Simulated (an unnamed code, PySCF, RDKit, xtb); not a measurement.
**CH2FNaOSi: from the formula to a structure**

Only the formula CH2FNaOSi is given. Aim: find the structure of lowest free energy at 400 K, then its properties.

The funnel: GFN2-xTB relaxations, single points with a density functional, relaxations at B3LYP/6-31G*, harmonic vibrations, and a last energy at a higher level. All values are calculated.

7 further runs of the same task are left out: 7 set aside as unsound or not needed.

## Step 1: Possible bonding patterns

A program enumerates the bonding patterns with one Lewis structure each (two rings at most, one unusual centre or charged pair), with their diastereomers. O–O, O–halogen and N–halogen bonds and N–N–N chains are not drawn. That gives 30 candidates.

c029 F[Si@H]1O[C@@H]1[Na]; c051 FC(=[SiH2])[O][Na]; c156 F/C=[SiH]/[O][Na]; c159 C=[Si](F)[O][Na]; c205 O/C=[Si](/F)[Na]; c217 F/C=[SiH]\[O][Na]; c240 O=[C]([Na])[SiH2]F; c247 F[Si@]1([Na])CO1; c299 O/[SiH]=[C](\F)[Na]; c312 O=C(F)[SiH2][Na]; c315 O/C=[Si](\F)[Na]; c350 F[C@H]1O[Si@@H]1[Na]; c381 F/[SiH]=C/[O][Na]; c404 O=[Si](F)[CH2][Na]; c408 F/[SiH]=C\[O][Na]; c492 O/C(F)=[SiH]/[Na]; c579 F[C@]1([Na])O[SiH2]1; c588 O/[Si](F)=[CH]/[Na]; c678 O=C[Si@H](F)[Na]; c681 F[C@@H]1O[Si@@H]1[Na]; c708 O/[C]([Na])=[SiH]/F; c741 O/[C]([Na])=[SiH]\F; c791 O/C(F)=[SiH]\[Na]; c809 O=[SiH][C@H](F)[Na]; c862 O/[SiH]=[C](/F)[Na]; c865 O/[Si]([Na])=C/F; c873 O=[Si]([Na])CF; c893 O/[Si](F)=[CH]\[Na]; c964 O/[Si]([Na])=C\F; c977 F[Si@@H]1O[C@@H]1[Na].

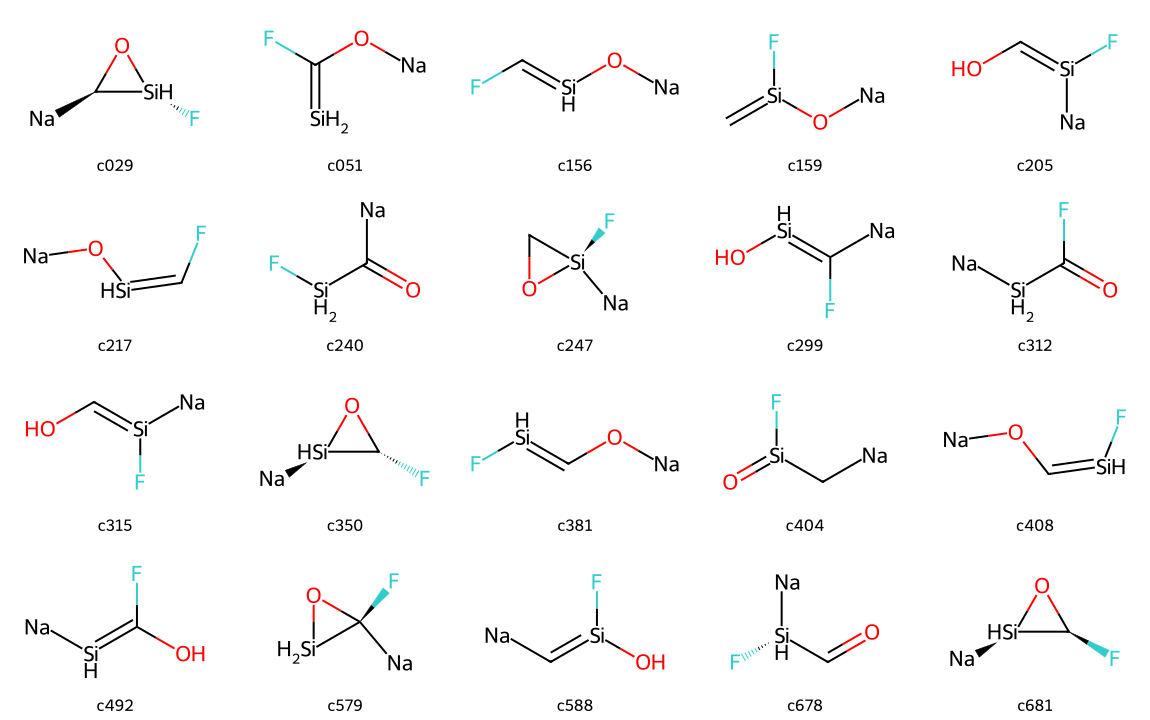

Structural formulas of the candidates (the first 20).

Candidates are built by distance geometry, with a force field where one applies, in up to four conformers (letters a to d). 16 starts with atoms placed at random are added, to find patterns that the rules miss.

## Step 2: Search with GFN2-xTB

All 57 starts are relaxed the same way. One of them, c862a (enumerated, embedded by distance geometry and UFF), in full:

The input, start.xyz:

```xyz
7
c862a
C      0.626155     1.337760     0.582182
F      1.137908     0.485791    -0.350221
Na     1.875232     3.105392     1.250376
O     -1.499955     2.251677     2.403497
Si    -0.888271     1.085029     1.211687
H     -2.436832     2.094779     2.768578
H     -1.711447    -0.030151     0.784744
```

Launch:

```
$ xtb start.xyz --gfn 2 --opt
```

Log, cut to the lines that bear on the results:

```text
* xtb version 6.7.1
[...]
          :  # basis functions                  28          :
[...]
          :  # electrons                        24          :
[...]
          :  Hamiltonian                  GFN2-xTB          :
[...]
          :  net charge                          0          :
          :  unpaired electrons                  0          :
[...]
   *** convergence criteria satisfied after 18 iterations ***
[...]
   *** GEOMETRY OPTIMIZATION CONVERGED AFTER 22 ITERATIONS ***
[...]
   *** convergence criteria satisfied after 3 iterations ***
[...]
         ::                     SUMMARY                     ::
         :::::::::::::::::::::::::::::::::::::::::::::::::::::
         :: total energy             -13.856983504752 Eh    ::
         :: gradient norm              0.000546602987 Eh/a0 ::
         :: HOMO-LUMO gap              0.975196815053 eV    ::
         ::.................................................::
         :: SCC energy               -13.930309538916 Eh    ::
         :: -> isotropic ES            0.092429913876 Eh    ::
         :: -> anisotropic ES         -0.002887053982 Eh    ::
         :: -> anisotropic XC         -0.015769041943 Eh    ::
         :: -> dispersion             -0.003578895762 Eh    ::
         :: repulsion energy           0.073326034164 Eh    ::
         :: add. restraining           0.000000000000 Eh    ::
         :: total charge               0.000000000000 e     ::
         :::::::::::::::::::::::::::::::::::::::::::::::::::::
[...]
        12        2.0000           -0.2796142              -7.6087 (HOMO)
        13                         -0.2437764              -6.6335 (LUMO)
[...]
          | TOTAL ENERGY              -13.856983504752 Eh   |
          | GRADIENT NORM               0.000546602987 Eh/α |
          | HOMO-LUMO GAP               0.975196815053 eV   |
           -------------------------------------------------
[...]
```

## Step 3: What the search left

50 of the 57 relaxations converged; 9 ended on a minimum already found. 41 distinct structures remain, the lowest 22 here:

```tsv
label	start	SMILES after	spin	energy (kcal/mol)	note
c075	random	[CH2][Si]1[O][Na][F]1 ‡	singlet	0.0	
c404b	drawn	[F][Si]1[CH2][Na][O]1 ‡	singlet	1.9	bonds changed
c404a	drawn	[O][Si]1([F])[CH2][Na]1 ‡	singlet	3.5	bonds changed
c445	random	[CH2]1[O]2[Na][F][Si]12 ‡	singlet	11.5	
c247a	drawn	[F][Si]1[CH2][O]1[Na] ‡	singlet	11.9	bonds changed
c873a	drawn	O=[Si]([Na])CF	singlet	17.3	
c809a	drawn	[CH]1[F][Na][O][SiH]1 ‡	singlet	31.5	bonds changed
c977a	drawn	[F][SiH]1[CH]2[Na][O]21 ‡	singlet	34.1	bonds changed
c678b	drawn	[F][SiH]1[CH][O][Na]1 ‡	singlet	36.0	bonds changed
c408a	drawn	[CH]1[O][Na][F][SiH]1 ‡	singlet	36.4	bonds changed
c029a	drawn	[F][SiH]1[CH]2[Na][O]21 ‡	singlet	40.5	bonds changed
c681a	drawn	[F][CH]1[SiH][O]1[Na] ‡	singlet	43.6	bonds changed
c240a	drawn and random	[F][SiH2][C]1[O][Na]1 ‡	singlet	48.3	bonds changed
c240b	drawn	O=[C]([Na])[SiH2]F	singlet	50.9	
c169	random	[OH][Si]1([F])[CH][Na]1 ‡	singlet	51.3	
c240c	drawn	[F][SiH2][C]1[O][Na]1 ‡	singlet	51.4	bonds changed
c350a	drawn	[F][CH]1[SiH][O]1[Na] ‡	singlet	51.6	bonds changed
c874	random	[F][CH][Si][O][NaH] ‡	singlet	52.9	
c760	random and drawn	[OH][Si]1([F])[CH][Na]1 ‡	singlet	55.5	
c893a	drawn	[OH][Si]1([F])[CH][Na]1 ‡	singlet	55.8	bonds changed
c222	random	[OH]1[CH]2[Si][F][Na]12 ‡	singlet	57.6	
c665	random	[F][CH][Si][O][NaH] ‡	singlet	57.7
```

‡ marks the bonded skeleton alone, with all bonds drawn single: no Lewis structure was assigned that passes a check against the bond lengths.

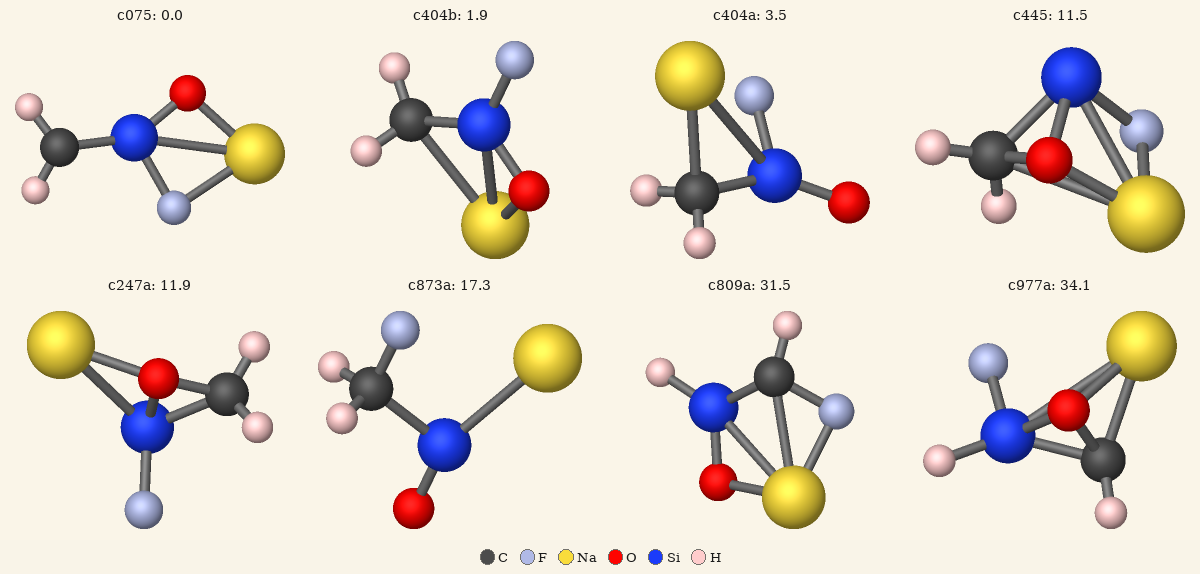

The 8 lowest minima that did not fall apart, with their GFN2-xTB energies in kcal/mol.

## Step 4: Screening with a density functional

A choice of the minima (the low ones first, few conformers of a pattern, up to a cap) and the lowest that fell apart get a single point at r2SCAN-D4/def2-SVP on the tight-binding geometry, and one at HF/STO-3G for comparison. The lowest singlets are also tried as triplets at the same geometry (label ending in t). The first, c075:

The input, input.yaml:

```yaml
crystal:
  periodic: [false, false, false]
  atoms:
    - {symbol: C, position_ang: [0.652768, -1.380331, 0.738634]}
    - {symbol: F, position_ang: [0.285844, 0.629125, -1.310779]}
    - {symbol: Na, position_ang: [-1.245704, 2.146335, -1.131692]}
    - {symbol: O, position_ang: [-1.491083, 0.949703, 0.398518]}
    - {symbol: Si, position_ang: [-0.379570, -0.073807, 0.119222]}
    - {symbol: H, position_ang: [1.130365, -1.995422, -0.011920]}
    - {symbol: H, position_ang: [0.233749, -1.968462, 1.543597]}
basis:
  gaussian: {orbitals: def2-SVP}
magnetization: {spin_polarized: false}
hamiltonian: {xc: {name: r2SCAN}, dispersion: d4}
scf: {lower_state_search: "off"}
```

Launch:

```
$ dft run input.yaml --threads 1 --pin off --max-ram 2610MiB --events-out events.jsonl --progress --plain --runs-dir runs
```

Log, cut to the lines that bear on the results:

```text
Warning: RAYON_NUM_THREADS=1 ignored (pool sized by the plan → 1); use --threads N
Functional definition: r2SCAN
  name "r2SCAN"
[...]
936 factors; their error is unknown
[...]
mean field -18116.54225040 eV, -665.7706478687 hartree, gradient 2.2e-6 eV, S^2 0.000000; 0 other end points of the search recorded, 0 dependent functions left out
reference -18116.54227144 eV, -665.7706486419 hartree; 25, 25 occupied and 60, 60 virtual orbitals, 936 factors
Total energy: -18116.57617232 eV, -665.7718944763 hartree
Checks for a lower state left out: stability, starts, cluster_reference, orbital_swaps, neighbouring_geometries, increment
```

It took 1.7 s on 1 thread of Intel Xeon Platinum 8488C (Sapphire Rapids), shared host.

Relative energies in kcal/mol, each column from its lowest structure that stays in one piece:

```tsv
label	SMILES	spin	GFN2-xTB	HF/STO-3G	r2SCAN-D4/def2-SVP
c404b	[F][Si]1[CH2][Na][O]1 ‡	singlet	1.9	80.7	0.0
c075	[CH2][Si]1[O][Na][F]1 ‡	singlet	0.0	69.7	1.9
c404a	[O][Si]1([F])[CH2][Na]1 ‡	singlet	3.5	99.2	10.1
c445	[CH2]1[O]2[Na][F][Si]12 ‡	singlet	11.5	0.0	19.5
c247a	[F][Si]1[CH2][O]1[Na] ‡	singlet	11.9	43.8	23.1
c408a	[CH]1[O][Na][F][SiH]1 ‡	singlet	36.4	26.1	26.7
c678b	[F][SiH]1[CH][O][Na]1 ‡	singlet	36.0	55.7	35.0
c977a	[F][SiH]1[CH]2[Na][O]21 ‡	singlet	34.1	80.4	47.6
c809a	[CH]1[F][Na][O][SiH]1 ‡	singlet	31.5	83.0	58.9
c873a	O=[Si]([Na])CF	singlet	17.3	98.5	60.0
c075t	[CH2][Si]1[O][Na][F]1 ‡	triplet	–	–	62.5
c404bt	[F][Si]1[CH2][Na][O]1 ‡	triplet	–	–	67.0
c404at	[O][Si]1([F])[CH2][Na]1 ‡	triplet	–	–	80.6
```

‡ marks the bonded skeleton alone, with all bonds drawn single: no Lewis structure was assigned that passes a check against the bond lengths.

## Step 5: Third filter: density-functional geometries

4 candidates are relaxed at B3LYP/6-31G* (chosen among the lowest in one piece). The first, c404b:

The input, input.yaml:

```yaml
crystal:
  periodic: [false, false, false]
  atoms:
    - {symbol: C, position_ang: [0.849585, 0.910483, 1.374432]}
    - {symbol: F, position_ang: [-0.794756, -0.911044, 3.158893]}
    - {symbol: Na, position_ang: [-1.294343, 2.111455, 0.337360]}
    - {symbol: O, position_ang: [-1.899066, 1.272016, 2.130039]}
    - {symbol: Si, position_ang: [-0.620053, 0.454032, 2.320693]}
    - {symbol: H, position_ang: [1.354747, 1.801153, 1.730612]}
    - {symbol: H, position_ang: [1.571729, 0.123447, 1.203777]}
basis:
  gaussian:
    orbitals: 6-31G_st_-spherical.json
hamiltonian:
  xc: {name: B3LYP}
scf:
  lower_state_search: off
relax:
  f_tol: 0.003
```

The basis set 6-31G* is read from a file made from the Basis Set Exchange's data (not shown).

Launch:

```
$ dft run input.yaml --threads 1 --pin off --max-ram 2610MiB --events-out events.jsonl --progress --plain --runs-dir runs
```

Log, cut to the lines that bear on the results:

```text
Warning: RAYON_NUM_THREADS=1 ignored (pool sized by the plan → 1); use --threads N
[...]
Functional definition: B3LYP
  name "B3LYP"
[...]
837 factors; integrals over basis functions are off by at most 3.8e-4 eV
[...]
mean field -18129.30855693 eV, -666.2398009806 hartree, gradient 3.2e-6 eV, S^2 0.000000; 0 other end points of the search recorded, 0 dependent functions left out
[...]
Atom 3 at    -1.876685     1.404392     2.292945 Å, force    -0.000243     0.000069     0.000081 eV/Å
Atom 4 at    -0.605436     0.490888     2.392965 Å, force     0.000231    -0.000067    -0.000046 eV/Å
Atom 5 at     1.218446     1.875020     1.551858 Å, force    -0.000105     0.000038     0.000031 eV/Å
Atom 6 at     1.611414     0.117162     1.321050 Å, force    -0.000168    -0.000005     0.000062 eV/Å
Dipole moment:    -0.039423     0.691221    -1.046042 e Å
Checks for a lower state left out: stability, starts, cluster_reference, orbital_swaps, neighbouring_geometries, increment
```

It took 39 s on 1 thread of Intel Xeon Platinum 8488C (Sapphire Rapids), shared host.

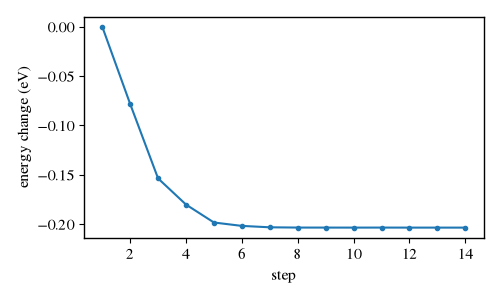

Energy along the run, all evaluated steps.

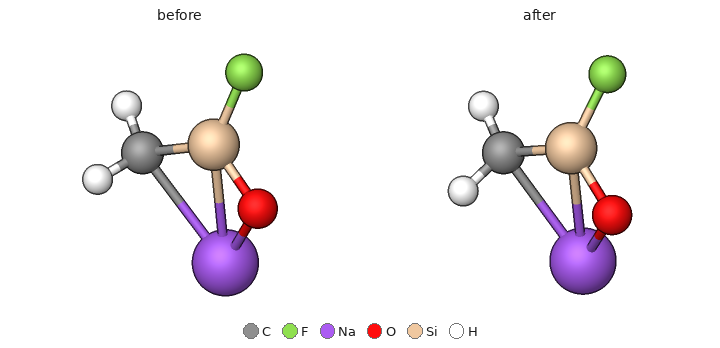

Before and after, at one scale.

After the run. Bond lengths: Na3–O4 2.203 Å, C1–Si5 1.751 Å, F2–Si5 1.613 Å, O4–Si5 1.569 Å, C1–H6 1.093 Å, C1–H7 1.088 Å. Some angles: Na3–O4–Si5 88.6°, C1–Si5–F2 118.6°, C1–Si5–O4 120.4°, F2–Si5–O4 117.8°, Si5–C1–H6 116.2°, Si5–C1–H7 120.9°.

## Step 6: After refinement

```tsv
label	spin	r2SCAN-D4/def2-SVP (kcal/mol)	B3LYP/6-31G*, relaxed (kcal/mol)	time	note
c404b	singlet	0.0	0.0	39 s	
c075	singlet	1.9	1.5	48 s	
c404a	singlet	10.1	9.6	34 s	rearranged to [O][Si]1[CH2][Na][F]1 ‡
c445	singlet	19.5	11.8	28 s
```

‡ marks the bonded skeleton alone, with all bonds drawn single: no Lewis structure was assigned that passes a check against the bond lengths.

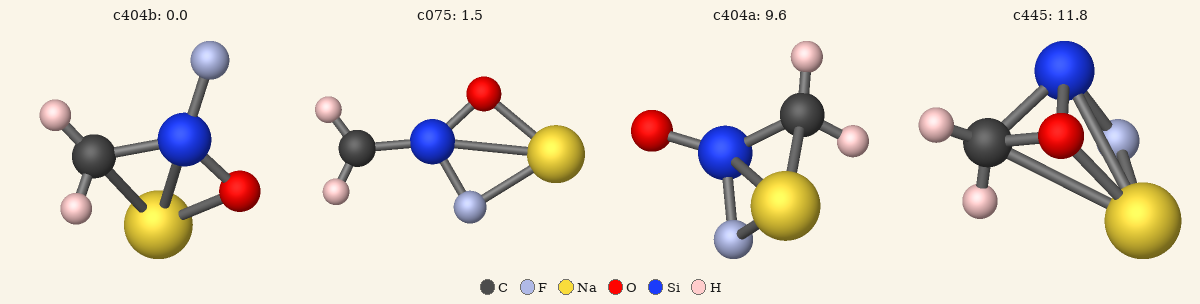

The relaxed structures, with energies at B3LYP/6-31G* in kcal/mol.

## Step 7: Harmonic analysis of the finalists

The lowest few in one piece go on as finalists (c445 drops out). Harmonic vibrations at B3LYP/6-31G* test each finalist and give the zero-point energy and the thermal terms. The first, c404b:

The input, input.yaml:

```yaml
crystal:
  periodic: [false, false, false]
  atoms:
    - {symbol: C, position_ang: [0.827332, 0.859018, 1.456329]}
    - {symbol: F, position_ang: [-0.798516, -1.009657, 2.953220]}
    - {symbol: Na, position_ang: [-1.208712, 2.024718, 0.287438]}
    - {symbol: O, position_ang: [-1.876685, 1.404392, 2.292945]}
    - {symbol: Si, position_ang: [-0.605436, 0.490888, 2.392965]}
    - {symbol: H, position_ang: [1.218446, 1.875020, 1.551858]}
    - {symbol: H, position_ang: [1.611414, 0.117162, 1.321050]}
basis:
  gaussian:
    orbitals: 6-31G_st_-spherical.json
hamiltonian:
  xc: {name: B3LYP}
scf:
  lower_state_search: "off"
phonons: {}
```

The basis set 6-31G* is read from a file made from the Basis Set Exchange's data (not shown).

Launch:

```
$ dft run input.yaml --threads 1 --pin off --max-ram 2610MiB --events-out events.jsonl --progress --plain --runs-dir runs
```

Log, cut to the lines that bear on the results:

```text
Warning: RAYON_NUM_THREADS=1 ignored (pool sized by the plan → 1); use --threads N
[... 2 set-up lines as earlier in the session ...]
[...]
836 factors; integrals over basis functions are off by at most 4.2e-4 eV
[...]
mean field -18129.51227020 eV, -666.2472873049 hartree, gradient 3.3e-6 eV, S^2 0.000000; 0 other end points of the search recorded, 0 dependent functions left out
[...]
Atom 5 at     1.218446     1.875020     1.551858 Å, force    -0.000057     0.000052     0.000033 eV/Å
Atom 6 at     1.611414     0.117162     1.321050 Å, force    -0.000186    -0.000001     0.000066 eV/Å
Dipole moment:    -0.039424     0.691221    -1.046041 e Å
Vibrations: 116.26 176.52 275.39 304.79 348.80 397.38 487.54 648.66 760.65 805.79 969.35 1138.18 1417.89 3113.18 3206.26 cm⁻¹, zero-point energy 0.878220 eV
Checks for a lower state left out: stability, starts, cluster_reference, orbital_swaps, neighbouring_geometries, increment
```

It took 92 s on 1 thread of Intel Xeon Platinum 8488C (Sapphire Rapids), shared host.

## Step 8: Zero-point energy and free-energy terms

At 400 K and 1 atm, ideal gas, rigid rotor and harmonic oscillator:

```tsv
label	SMILES	spin	point group	lowest mode (cm⁻¹)	zero-point (kcal/mol)	G − E (kcal/mol)
c404b	[F][Si]1[CH2][Na][O]1 ‡	singlet	C1	116	20.3	-7.6
c075	[CH2][Si]1[O][Na][F]1 ‡	singlet	Cs	26	19.9	-8.5
c404a	[O][Si]1[CH2][Na][F]1 ‡	singlet	C1	105	20.1	-7.8
```

Chiral structures get −RT ln 2 for their mirror image.

‡ marks the bonded skeleton alone, with all bonds drawn single: no Lewis structure was assigned that passes a check against the bond lengths.

## Step 9: Energies at the top level

Each finalist gets a single point at CCSD(T)/def2-SVP + MP2/def2-TZVPP - MP2/def2-SVP.

c404b, CCSD(T)/def2-SVP:

The input, input.yaml:

```yaml
crystal:
  periodic: [false, false, false]
  atoms:
    - symbol: C
      position_ang: [0.827332, 0.859018, 1.456329]
    - symbol: F
      position_ang: [-0.798516, -1.009657, 2.953220]
    - symbol: Na
      position_ang: [-1.208712, 2.024718, 0.287438]
    - symbol: O
      position_ang: [-1.876685, 1.404392, 2.292945]
    - symbol: Si
      position_ang: [-0.605436, 0.490888, 2.392965]
    - symbol: H
      position_ang: [1.218446, 1.875020, 1.551858]
    - symbol: H
      position_ang: [1.611414, 0.117162, 1.321050]
basis:
  gaussian:
    orbitals: def2-SVP
correlation:
  method: ccsd_t
  frozen_orbitals: {F: 1, O: 1, H: 0, Na: 1, C: 1, Si: 5}
```

Launch:

```
$ dft run input.yaml --threads 1 --pin off --max-ram 2610MiB --events-out events.jsonl --progress --plain --runs-dir runs
```

Log, cut to the lines that bear on the results:

```text
Warning: RAYON_NUM_THREADS=1 ignored (pool sized by the plan → 1); use --threads N
Functional definition: HF
  name "HF"
[...]
806 factors; integrals over basis functions are off by at most 1.5e-3 eV
[...]
mean field -18065.08946658 eV, -663.8797929393 hartree, gradient 2.5e-6 eV, S^2 0.000000; 1 other end points of the search recorded, 0 dependent functions left out
9 core orbitals not correlated: weight in the atoms' cores, before any rotation towards them, 1.000 or more for the frozen orbitals, at most 0.000 for the correlated occupied ones
reference -18065.08946658 eV, -663.8797929393 hartree; 16, 16 occupied and 60, 60 virtual orbitals, 806 factors
second order -16.59786905 eV of doubles, -0.00000000 eV of singles
cycle   1  -16.50541437 eV  change    9.2e-2 eV  update   1.1e-1
[...]
cycle  10  -17.04950552 eV  change   -2.8e-5 eV  update   2.7e-5
perturbative correction -0.46851596 eV, -0.0172176439 hartree
Total energy: -18082.60748806 eV, -664.5235683545 hartree
```

Run time: 6.6 s. Hardware: 1 thread of Intel Xeon Platinum 8488C (Sapphire Rapids), shared host.

## Step 10: c404b at MP2/def2-TZVPP

input.yaml: that of step 9 with these lines changed.

```diff
@@ -1 +1,3 @@
+basis:
+  gaussian: {orbitals: def2-TZVPP}
 crystal:
@@ -17,7 +19,2 @@
       position_ang: [1.611414, 0.117162, 1.321050]
-basis:
-  gaussian:
-    orbitals: def2-SVP
-correlation:
-  method: ccsd_t
-  frozen_orbitals: {F: 1, O: 1, H: 0, Na: 1, C: 1, Si: 5}
+correlation: {method: mp2, frozen_orbitals: {F: 1, O: 1, H: 0, Na: 1, C: 1, Si: 5}}
```

Launch:

```
$ dft run input.yaml --threads 1 --pin off --max-ram 2610MiB --events-out events.jsonl --progress --plain --runs-dir runs
```

Log, cut to the lines that bear on the results:

```text
Warning: RAYON_NUM_THREADS=1 ignored (pool sized by the plan → 1); use --threads N
[... 2 set-up lines as earlier in the session ...]
[...]
1285 factors; integrals over basis functions are off by at most 1.3e-3 eV
[...]
mean field -18077.18263432 eV, -664.3242086567 hartree, gradient 1.9e-6 eV, S^2 0.000000; 1 other end points of the search recorded, 0 dependent functions left out
9 core orbitals not correlated: weight in the atoms' cores, before any rotation towards them, 1.000 or more for the frozen orbitals, at most 0.000 for the correlated occupied ones
reference -18077.18263432 eV, -664.3242086567 hartree; 16, 16 occupied and 170, 170 virtual orbitals, 1285 factors
second order -25.77345869 eV of doubles, -0.00000000 eV of singles
Total energy: -18102.95609301 eV, -665.2713657937 hartree
```

Run time: 5.7 s. Hardware: 1 thread of Intel Xeon Platinum 8488C (Sapphire Rapids), shared host.

(Part 1 of 2 ends here.)
